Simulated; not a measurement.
# SrP: one candidate structure, part 3 of 3

Where does SrP go from the start given, FeS type (P4/nmm, No. 129)?

DFT PBE, scalar-relativistic, plane waves, PAW.

### Step 5. Rough relaxation on the coarse mesh

File input.yaml:

```yaml
crystal:
  lattice:
    - [3.5164061122, 0.0, 0.0]
    - [0.0, 3.5164061122, 0.0]
    - [0.0, 0.0, 4.0690950733]
  atoms:
    - { symbol: Sr, position: [0.0, 0.0, 0.0] }
    - { symbol: P, position: [0.5, 0.5, 0.5] }
basis:
  ecutwfc: 420
kpoints:
  mp_grid: { grid: [6, 6, 4] }
hamiltonian:
  xc: pbe
scf:
  occupations: { method: gaussian, width: 0.1 }
  lower_state_search: "off"
output:
  forces: true
  stress: true
  eigenvalues: true
relax:
  adjacent_minimum: "off"
  f_tol: 0.04
  max_steps: 70
  cell: { stress_tol: 0.4 }
```

The run is started by

```sh
$ dft run input.yaml --threads 1 --pin off --max-ram 2560MiB --backend cpu --events-out ev --progress --plain --runs-dir out
```

The program printed, cut to the lines that bear on the results:

```text
Warning: RAYON_NUM_THREADS=1 ignored (pool sized by the plan → 1); use --threads N
[...]
Pseudopotentials: kind: paw
Pseudopotential: Sr, paw, valence charge 10, recommended cutoff 420 eV (normal), Sr.paw
Pseudopotential: P, paw, valence charge 5, recommended cutoff 420 eV (normal), P.paw
Functional definition: PBE
[...]
Crystal: 2 atoms, lattice volume = 50.315 Å³
[...]
--- Relaxed structure (3 steps of the walk, 3 accepted, 1 SCFs on fresh bases) ---
  F+E_penalty+E_count = -4301.37202405 eV   max|allowed force component| = 1.972e-31 eV/Å   (the final SCF, on the basis selected at the relaxed cell)
  cell:  # Å, volume = 51.2633 Å³
    - [3.61040670683219, -3.6689141048018883e-34, 0.0]
    - [-3.6689141048018883e-34, 3.61040670683219, 0.0]
    - [0.0, 0.0, 3.9327328639040666]
  atoms:
    - { symbol: Sr, position: [-7.702008521990961e-36, -2.5737787947340145e-85, 0.0] }
    - { symbol: P, position: [0.5, 0.5, 0.5] }
```

It took 6.9 s on 1 thread of Intel Xeon Platinum 8488C (Sapphire Rapids), shared host; peak memory 0.34 GiB.

Relaxation path:

```
step  energy from step 1 (eV/cell)  largest force component (eV/Å)  pressure (GPa)  volume (Å³)
   1                        0.0000                          0.0000            0.21        50.31
   2                       -0.0153                          0.0000            0.54        50.44
   3                       -0.0180                          0.0000           -0.09        51.26
   4                       -0.0181                          0.0000           -0.08        51.26
```

Step 1 is the start. Step 4 repeats the geometry before it on a plane-wave basis chosen anew for that cell, so its energy need not be comparable with the rows above.

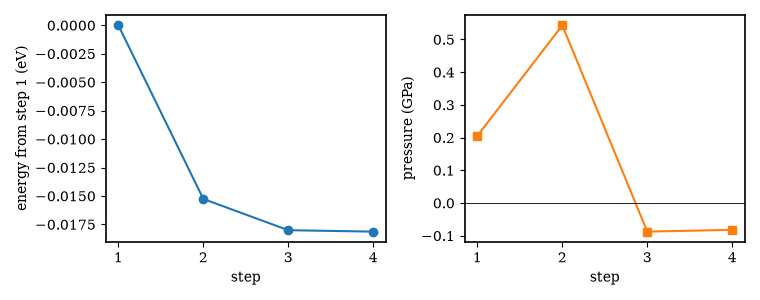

Energy and pressure along the relaxation.

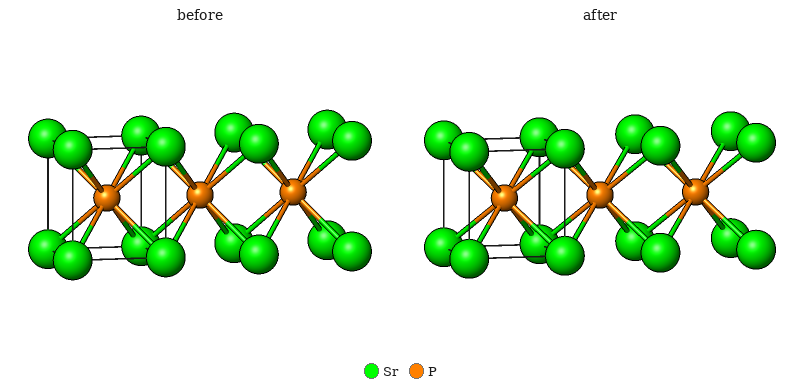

The structure before (left) and after (right) the relaxation, drawn at the same scale.

|  | before | after | change |
| --- | --- | --- | --- |
| a (Å) | 3.516 | 3.610 | +2.7 % |
| b (Å) | 3.516 | 3.610 | +2.7 % |
| c (Å) | 4.069 | 3.933 | -3.4 % |
| volume (Å³/atom) | 25.16 | 25.63 | +1.9 % |
| shortest distance (Å) | 3.213 | 3.222 | +0.3 % |
| space group (0.01 Å) | P4/mmm | P4/mmm | same |

Forces and stress were held to the start's 16 operations: a distortion of lower symmetry was not tested.

### Step 6. Full relaxation

File input.yaml:

```yaml
crystal:
  lattice:
    - [3.6104067068, 0.0, 0.0]
    - [0.0, 3.6104067068, 0.0]
    - [0.0, 0.0, 3.9327328639]
  atoms:
    - { symbol: Sr, position: [0.0, 0.0, 0.0] }
    - { symbol: P, position: [0.5, 0.5, 0.5] }
basis:
  ecutwfc: 420
kpoints:
  mp_grid: { grid: [16, 16, 14] }
hamiltonian:
  xc: pbe
scf:
  occupations: { method: gaussian, width: 0.1 }
output:
  forces: true
  stress: true
  eigenvalues: true
relax:
  adjacent_minimum: "off"
  f_tol: 0.01
  max_steps: 80
  cell: { stress_tol: 0.05 }
```

The run is started by

```sh
$ dft run input.yaml --threads 1 --pin off --max-ram 2560MiB --backend cpu --events-out ev --progress --plain --runs-dir out
```

The program printed:

```text
Warning: RAYON_NUM_THREADS=1 ignored (pool sized by the plan → 1); use --threads N
[... 9 set-up lines as earlier in the session ...]
Crystal: 2 atoms, lattice volume = 51.263 Å³
Basis set: ecut = 420 eV, 981 PW (Γ), exchange–correlation on 50×50×54 points (8 copies of the dense FFT grid, shifted against one another)
Bands: 12, of which v1, the nominal top of the filled ones, is band 8 counted from 1 (7 counted from 0)
[... 2 set-up lines as earlier in the session ...]
k-points: 360 of 3584
[... 8 set-up lines as earlier in the session ...]
SCF iter   1: F=—  HF=-4301.371966 eV  |F-HF|=—  |Δ(HF+E_count)|=         —  Δρ=1.96e-3  dr2=2.93e-3  ethr=1.77e-3  ⟨swp⟩=9.2  Hψ=36178  notcnv=0
preconditioner: auto → none  [metal: Δε(μ)=0.012 eV  Ē_g=13.836 eV  σ=0.100 eV  W_gap=0.07  n_scr=6 (ndim 8)  ℏωp=18.7 eV  f_vac=0.000  D(μ)=0.96/eV (n_scr^D=6)  sad-step TF]
SCF iter   2: F=—  HF=-4301.372140 eV  |F-HF|=—  |Δ(HF+E_count)|=   1.74e-4  Δρ=1.07e-3  dr2=9.83e-4  ethr=1.96e-5  ⟨swp⟩=2.8  Hψ=10083  notcnv=0  defer=3
SCF iter   3: F=—  HF=-4301.372075 eV  |F-HF|=—  |Δ(HF+E_count)|=   6.46e-5  Δρ=4.44e-4  dr2=2.33e-4  ethr=6.56e-6  ⟨swp⟩=2.0  Hψ=6041  notcnv=0  defer=3
SCF iter   4: F=—  HF=-4301.371997 eV  |F-HF|=—  |Δ(HF+E_count)|=   7.81e-5  Δρ=1.25e-4  dr2=7.55e-6  ethr=1.55e-6  ⟨swp⟩=2.0  Hψ=5590  notcnv=0  defer=3
SCF iter   5: F=—  HF=-4301.371988 eV  |F-HF|=—  |Δ(HF+E_count)|=   9.41e-6  Δρ=5.39e-5  dr2=2.79e-6  ethr=5.03e-8  ⟨swp⟩=3.1  Hψ=8025  notcnv=0  defer=3
SCF iter   6: F=—  HF=-4301.371987 eV  |F-HF|=—  |Δ(HF+E_count)|=   8.84e-7  Δρ=2.04e-5  dr2=3.82e-7  ethr=1.86e-8  ⟨swp⟩=2.0  Hψ=5230  notcnv=0  defer=3
SCF iter   7: F=-4301.371987 eV  HF=-4301.371987 eV  |F-HF|=5.88e-9  |Δ(HF+E_count)|=   1.43e-7  Δρ=2.64e-6  dr2=7.34e-9  ethr=6.67e-10  ⟨swp⟩=8.8  Hψ=23425  notcnv=0
SCF 1 converged in 7 iterations: F = -4301.371987 eV  dr2 = 7.34e-9
relax step   1: F+E_penalty+E_count = -4301.37198676 eV  Δ(F+E_penalty+E_count) = +0.000e0 eV  max|allowed force component| = 7.889e-31 eV/Å  Δτ_max = 0.0000 Å  P = +0.004 GPa  Ω = 51.263 Å³  (7 SCF iters, dr2 threshold 1.00e-7 eV, accepted)
Crystal: 2 atoms, lattice volume = 51.279 Å³
Basis set: ecut = 420 eV, 985 PW (Γ), exchange–correlation on 50×50×54 points (8 copies of the dense FFT grid, shifted against one another)
[... 2 set-up lines as earlier in the session ...]
iter 1 solved again at ethr=9.13e-6 eV; its pass at ethr=3.10e-3 eV (dr2=1.37e-3 eV) is discarded
SCF iter   1: F=—  HF=-4301.387971 eV  |F-HF|=—  |Δ(HF+E_count)|=         —  Δρ=1.90e-3  dr2=1.38e-3  ethr=9.13e-6  ⟨swp⟩=2.7  Hψ=42565  notcnv=0
preconditioner: auto → none  [metal: Δε(μ)=0.002 eV  Ē_g=13.837 eV  σ=0.100 eV  W_gap=0.01  n_scr=6 (ndim 8)  ℏωp=18.7 eV  f_vac=0.000  D(μ)=0.84/eV (n_scr^D=2)]
SCF iter   2: F=—  HF=-4301.387922 eV  |F-HF|=—  |Δ(HF+E_count)|=   4.90e-5  Δρ=8.11e-4  dr2=2.15e-4  ethr=9.13e-6  ⟨swp⟩=2.1  Hψ=5518  notcnv=0
SCF iter   3: F=—  HF=-4301.388018 eV  |F-HF|=—  |Δ(HF+E_count)|=   9.59e-5  Δρ=1.48e-4  dr2=9.65e-6  ethr=1.43e-6  ⟨swp⟩=2.5  Hψ=5989  notcnv=0
SCF iter   4: F=—  HF=-4301.388024 eV  |F-HF|=—  |Δ(HF+E_count)|=   5.81e-6  Δρ=5.02e-5  dr2=2.63e-6  ethr=6.44e-8  ⟨swp⟩=2.6  Hψ=6962  notcnv=0
SCF iter   5: F=-4301.388023 eV  HF=-4301.388023 eV  |F-HF|=9.56e-9  |Δ(HF+E_count)|=   7.36e-7  Δρ=9.27e-6  dr2=1.73e-8  ethr=1.33e-9  ⟨swp⟩=6.7  Hψ=26870  notcnv=0
SCF 2 converged in 5 iterations: F = -4301.388023 eV  dr2 = 1.73e-8
relax step   2: F+E_penalty+E_count = -4301.38802278 eV  Δ(F+E_penalty+E_count) = -1.604e-2 eV  max|allowed force component| = 6.903e-31 eV/Å  Δτ_max = 0.0000 Å  P = -0.422 GPa  Ω = 51.279 Å³  energy of the carried Pulay correction = -1.502e-6 eV  (5 SCF iters, dr2 threshold 2.00e-7 eV, accepted)
Crystal: 2 atoms, lattice volume = 50.856 Å³
Basis set: ecut = 420 eV, 977 PW (Γ), exchange–correlation on 50×50×54 points (8 copies of the dense FFT grid, shifted against one another)
iter 1 solved again at ethr=1.81e-7 eV; its pass at ethr=3.10e-3 eV (dr2=2.72e-5 eV) is discarded
SCF iter   1: F=—  HF=-4301.388663 eV  |F-HF|=—  |Δ(HF+E_count)|=         —  Δρ=1.90e-4  dr2=2.68e-5  ethr=1.81e-7  ⟨swp⟩=4.1  Hψ=37877  notcnv=0
preconditioner: auto → none  [metal: Δε(μ)=0.013 eV  Ē_g=13.854 eV  σ=0.100 eV  W_gap=0.07  n_scr=6 (ndim 8)  ℏωp=18.8 eV  f_vac=0.000  D(μ)=0.83/eV (n_scr^D=2)]
SCF iter   2: F=—  HF=-4301.388654 eV  |F-HF|=—  |Δ(HF+E_count)|=   9.21e-6  Δρ=8.18e-5  dr2=2.64e-6  ethr=1.79e-7  ⟨swp⟩=2.0  Hψ=5502  notcnv=0
SCF iter   3: F=—  HF=-4301.388654 eV  |F-HF|=—  |Δ(HF+E_count)|=   5.52e-7  Δρ=2.94e-5  dr2=3.23e-7  ethr=1.76e-8  ⟨swp⟩=2.1  Hψ=5919  notcnv=0
SCF iter   4: F=-4301.388655 eV  HF=-4301.388655 eV  |F-HF|=2.35e-8  |Δ(HF+E_count)|=   2.94e-7  Δρ=7.21e-6  dr2=2.52e-8  ethr=1.33e-9  ⟨swp⟩=8.5  Hψ=23776  notcnv=0
SCF 3 converged in 4 iterations: F = -4301.388655 eV  dr2 = 2.52e-8
relax step   3: F+E_penalty+E_count = -4301.38865465 eV  Δ(F+E_penalty+E_count) = -6.319e-4 eV  max|allowed force component| = 2.465e-31 eV/Å  Δτ_max = 0.0000 Å  P = -0.042 GPa  Ω = 50.856 Å³  energy of the carried Pulay correction = +2.068e-5 eV  (4 SCF iters, dr2 threshold 2.00e-7 eV, accepted)
Crystal: 2 atoms, lattice volume = 50.814 Å³
iter 1 solved again at ethr=1.88e-9 eV; its pass at ethr=3.10e-3 eV (dr2=2.82e-7 eV) is discarded
SCF iter   1: F=—  HF=-4301.388666 eV  |F-HF|=—  |Δ(HF+E_count)|=         —  Δρ=2.10e-5  dr2=2.46e-7  ethr=1.88e-9  ⟨swp⟩=3.3  Hψ=37326  notcnv=0
preconditioner: auto → none  [metal: Δε(μ)=0.013 eV  Ē_g=13.857 eV  σ=0.100 eV  W_gap=0.07  n_scr=6 (ndim 8)  ℏωp=18.8 eV  f_vac=0.000  D(μ)=0.83/eV (n_scr^D=2)]
SCF iter   2: F=—  HF=-4301.388663 eV  |F-HF|=—  |Δ(HF+E_count)|=   3.02e-6  Δρ=1.04e-5  dr2=4.08e-8  ethr=1.64e-9  ⟨swp⟩=2.1  Hψ=5388  notcnv=0
SCF iter   3: F=-4301.388663 eV  HF=-4301.388663 eV  |F-HF|=3.50e-9  |Δ(HF+E_count)|=   3.49e-8  Δρ=3.40e-6  dr2=5.51e-9  ethr=5.47e-11  ⟨swp⟩=6.9  Hψ=21158  notcnv=0
SCF 4 converged in 3 iterations: F = -4301.388663 eV  dr2 = 5.51e-9
relax step   4: F+E_penalty+E_count = -4301.38866304 eV  Δ(F+E_penalty+E_count) = -8.390e-6 eV  max|allowed force component| = 5.128e-30 eV/Å  Δτ_max = 0.0000 Å  P = -0.002 GPa  Ω = 50.814 Å³  energy of the carried Pulay correction = +2.292e-5 eV  (3 SCF iters, dr2 threshold 8.21e-9 eV, accepted)
Basis set: ecut = 420 eV, 977 PW (Γ), exchange–correlation on 48×48×60 points (8 copies of the dense FFT grid, shifted against one another)
[... 1 set-up line as earlier in the session ...]
iter 1 solved again at ethr=5.70e-7 eV; its pass at ethr=3.10e-3 eV (dr2=8.55e-5 eV) is discarded
SCF iter   1: F=—  HF=-4301.388685 eV  |F-HF|=—  |Δ(HF+E_count)|=         —  Δρ=1.96e-5  dr2=2.49e-8  ethr=5.70e-7  ⟨swp⟩=4.3  Hψ=50912  notcnv=0
eigensolver tolerance schedule: the retry pair's looser diagonalisation over-reported the residual by 3428.14 of it (diagonalisation noise at 1.71 of the residual, at the tolerance the schedule requests for it); recorded, not acted on — ethr = c·dr2/N_el stays at c = 1.0e-1
SCF iter   2: F=—  HF=-4301.388677 eV  |F-HF|=—  |Δ(HF+E_count)|=   8.49e-6  Δρ=9.84e-6  dr2=6.56e-9  ethr=1.66e-10  ⟨swp⟩=3.6  Hψ=9546  notcnv=0
SCF iter   3: F=—  HF=-4301.388677 eV  |F-HF|=—  |Δ(HF+E_count)|=   5.59e-8  Δρ=2.59e-6  dr2=1.95e-9  ethr=4.37e-11  ⟨swp⟩=2.7  Hψ=7190  notcnv=0
SCF iter   4: F=—  HF=-4301.388677 eV  |F-HF|=—  |Δ(HF+E_count)|=   2.81e-9  Δρ=2.91e-7  dr2=3.31e-11  ethr=1.30e-11  ⟨swp⟩=2.0  Hψ=5771  notcnv=0
SCF iter   5: F=-4301.388677 eV  HF=-4301.388677 eV  |F-HF|=9.09e-13  |Δ(HF+E_count)|=  2.91e-11  Δρ=6.68e-8  dr2=1.65e-12  ethr=1.00e-12  ⟨swp⟩=10.3  Hψ=25703  notcnv=0
SCF 5 converged in 5 iterations: F = -4301.388677 eV  dr2 = 1.65e-12
relax step   5: F+E_penalty+E_count = -4301.38867675 eV  Δ(F+E_penalty+E_count) = -1.371e-5 eV  max|allowed force component| = 7.001e-30 eV/Å  Δτ_max = 0.0000 Å  P = -0.001 GPa  Ω = 50.814 Å³  stress off target by 5.18e-3 GPa  SCF on the basis re-selected at this cell (its energy is not comparable with the rows above)  (5 SCF iters)
basis re-selected at this cell: Δ(F+E_penalty+E_count) = -1.371e-5 eV, ΔP = +0.001 GPa vs the last step (what re-selecting the basis moved, of the pressure what is left beyond the Pulay correction that the steps carried, after the strain that the cell walked since its last selection, with what the two solves' SCF thresholds leave and, on support functions, any second-order correction that the steps lacked; it is no measure of the basis error at this ecutwfc). The dense FFT grid was sized anew with the basis: this SCF ran on 24×24×30 points, the steps before it on 25×25×27, so part of this shift can come from that change (see relax.cell in the input reference). This SCF's stress stands 5.18e-3 GPa from its target on what of the cell is left free (relax.cell.stress_tol is 5.00e-2 GPa) and its largest allowed force component is 7.00e-30 eV/Å (relax.f_tol is 1.00e-2 eV/Å): within both
SCF converged after 5 iterations
Free energy (F): -4301.388677 eV
Harris-Foulkes:  -4301.388677 eV  (|F-HF|=9.09e-13)
Internal energy: -4301.384511 eV  (E = F + TS)
E sigma→0 (E₀):  -4301.386594 eV
Entropy (-TS):   -0.004166 eV (-2.083 meV/atom)
Fermi energy:    8.045756 eV
--- Per-component energies (eV) ---
  E_band       = -77.893210
  E_kinetic    = 314.352150
  E_local      = -659.753185  (includes V_loc(G=0)·N_el)
  E_nonlocal   = 235.729647
  E_hartree    = 151.280092
  E_xc         = -234.695886
  E_vxc        = -222.689496  (∫ρ·V_xc dr)
  E_paw        = -3263.911071  (= ΣΔE_a)
  E_vpaw       = -48.092524  (= ΣTr[D̂ρ^β])
  E_aug_tail   = 0.000002  (compensation charges beyond the density's cutoff)
  E_ewald      = -844.386260
  E_smearing   = -0.004166  (= −TS)
  E_closure    = 0.000000  (closes the sum)
  Σ components = -4301.388677   (vs F -4301.388677, Δ=0.00e0)
--- Forces (eV/Å), atoms counted from 1 ---
  atom   1  Sr    -0.00000000     0.00000000     0.00000000
  atom   2  P     -0.00000000    -0.00000000    -0.00000000
  max |Σ_I F_I| component: 1.44e-29 eV/Å
--- Stress (GPa, compression-positive) ---
       -0.003918       0.000000      -0.000000
        0.000000      -0.003918       0.000000
       -0.000000       0.000000       0.005184
  P = ⅓ Tr σ = -0.0009 GPa (-0.009 kbar)
--- Band table (eV; the first three rows and the last of 360) ---
  k-point 0: bands = ["-26.9466", "-8.8708", "-8.7513", "-8.7513", "-2.0271", "7.6446", "8.8906", "8.8906", "8.9481", "9.4571", "12.1326", "13.9300"]
  k-point 1: bands = ["-26.9461", "-8.8866", "-8.7503", "-8.7503", "-1.9867", "7.2572", "8.8584", "8.8584", "9.3156", "9.4879", "12.2879", "13.9945"]
  k-point 2: bands = ["-26.9444", "-8.9304", "-8.7474", "-8.7474", "-1.8715", "6.5682", "8.7710", "8.7710", "9.5782", "9.9666", "12.7221", "14.1813"]
  k-point 359: bands = ["-26.8345", "-9.2420", "-9.2420", "-8.8976", "0.0740", "5.1342", "5.1342", "5.3742", "12.8105", "13.4935", "13.4935", "15.6182"]
--- Relaxed structure (4 steps of the walk, 4 accepted, 1 SCFs on fresh bases) ---
  F+E_penalty+E_count = -4301.38867675 eV   max|allowed force component| = 7.001e-30 eV/Å   (the final SCF, on the basis selected at the relaxed cell)
  cell:  # Å, volume = 50.8136 Å³
    - [3.5456773916401265, -7.428733663861622e-34, 0.0]
    - [-7.428733663861622e-34, 3.5456773916401265, 0.0]
    - [0.0, 0.0, 4.041866201812334]
  atoms:
    - { symbol: Sr, position: [2.1587589367736698e-34, -4.167488294929864e-37, 0.0] }
    - { symbol: P, position: [0.49999999999999994, 0.49999999999999994, 0.5] }
```

It took 63 s on 1 thread of Intel Xeon Platinum 8488C (Sapphire Rapids), shared host; peak memory 0.54 GiB.

The steps of the relaxation:

| step | energy from step 1 (eV/cell) | largest force component (eV/Å) | pressure (GPa) | volume (Å³) |
| --- | --- | --- | --- | --- |
| 1 | 0.0000 | 0.0000 | 0.00 | 51.26 |
| 2 | -0.0160 | 0.0000 | -0.42 | 51.28 |
| 3 | -0.0167 | 0.0000 | -0.04 | 50.86 |
| 4 | -0.0167 | 0.0000 | 0.00 | 50.81 |
| 5 | -0.0167 | 0.0000 | 0.00 | 50.81 |

Step 1 is the start. Step 5 repeats the geometry before it on a plane-wave basis chosen anew for that cell, so its energy need not be comparable with the rows above.

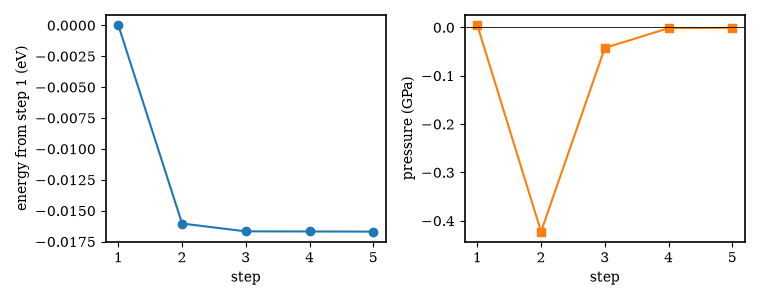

Energy and pressure along the relaxation.

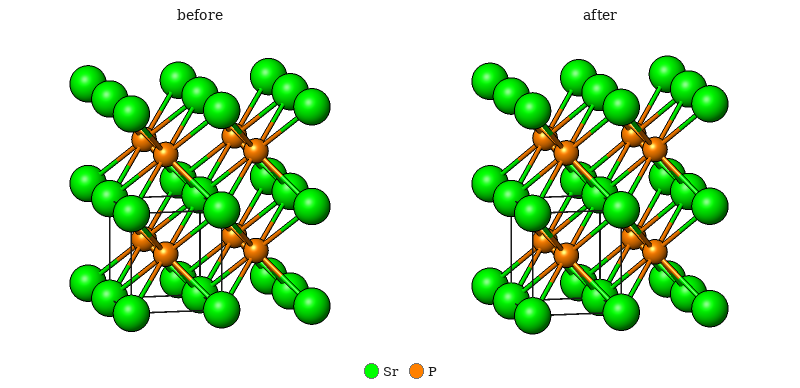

Before and after, at one scale.

|  | before | after | change |
| --- | --- | --- | --- |
| a (Å) | 3.610 | 3.546 | -1.8 % |
| b (Å) | 3.610 | 3.546 | -1.8 % |
| c (Å) | 3.933 | 4.042 | +2.8 % |
| volume (Å³/atom) | 25.63 | 25.41 | -0.9 % |
| shortest distance (Å) | 3.222 | 3.220 | -0.1 % |
| space group (0.01 Å) | P4/mmm | P4/mmm | same |

Forces and stress were held to the start's 16 operations: a distortion of lower symmetry was not tested.

### Step 7. Variant: mp_grid.shift [0.5, 0.5, 0.5], chi_scale 0.1

File input.yaml:

```yaml
crystal:
  lattice:
    - [3.5456773916, 0.0, 0.0]
    - [0.0, 3.5456773916, 0.0]
    - [0.0, 0.0, 4.0418662018]
  atoms:
    - { symbol: Sr, position: [0.0, 0.0, 0.0] }
    - { symbol: P, position: [0.5, 0.5, 0.5] }
basis:
  ecutwfc: 420
kpoints:
  mp_grid: { grid: [16, 16, 14], shift: [0.5, 0.5, 0.5] }
hamiltonian:
  xc: pbe
scf:
  occupations: { method: gaussian, width: 0.1 }
  initial_density: { chi_scale: 0.1 }
output:
  forces: true
  eigenvalues: true
  stress: true
```

The run is started by

```sh
$ dft run input.yaml --threads 1 --pin off --max-ram 2560MiB --backend cpu --events-out ev --progress --plain --runs-dir out
```

The program printed, cut to the lines that bear on the results:

```text
Warning: RAYON_NUM_THREADS=1 ignored (pool sized by the plan → 1); use --threads N
[...]
[... 4 set-up lines as earlier in the session ...]
[...]
Crystal: 2 atoms, lattice volume = 50.814 Å³
[...]
  atom   1  Sr    -0.00000000     0.00000000     0.00000000
  atom   2  P      0.00000000    -0.00000000    -0.00000000
[...]
--- Stress (GPa, compression-positive) ---
       -0.016685       0.000000      -0.000000
        0.000000      -0.016685       0.000000
       -0.000000       0.000000       0.105268
  P = ⅓ Tr σ = 0.0240 GPa (0.240 kbar)
--- Band table (eV; the first three rows and the last of 252) ---
  k-point 0: bands = ["-26.9480", "-8.8750", "-8.7614", "-8.7591", "-1.9934", "7.5249", "8.7155", "8.7346", "9.1312", "9.6536", "12.2885", "13.9026"]
[...]
```

Wall time 6.3 s (1 thread of Intel Xeon Platinum 8488C (Sapphire Rapids), shared host); peak memory 0.43 GiB.

```
    run     ending  energy change  pressure (GPa)  gap (eV)  force (eV/Å)  cycles   time
 step 6  converged              0             0.0      0.00          0.00       -   63 s
variant  converged  +2.9 meV/atom             0.0      0.00          0.00       7  6.3 s
```

Changing the k-point mesh and start moves the energy by +2.9 meV/atom. The energy is not variational in the mesh, so the sign tells nothing. Of the settings changed, the mesh is the one that moves energies this far.

### Step 8. Results

The summary covers parts 1 to 3. Changes of volume or cell count from the first structure of part 1.

Formation energies count from the elements, computed with the same settings in runs not shown here.

```
                          quantity                                                                      value
                              cell  a = 3.546 Å, b = 3.546 Å, c = 4.042 Å, α = 90.00°, β = 90.00°, γ = 90.00°
                       space group                                                           P4/mmm (No. 123)
                            volume                                                              25.41 Å³/atom
                   gap on the mesh                                                               none (metal)
formation energy from the elements                                                             -0.746 eV/atom
```

What this shows: The structure ended in another space group than at the start: P4/nmm to P4/mmm. With -0.75 eV/atom it lies under the elements, which doesn't yet make it stable against other compounds of them.
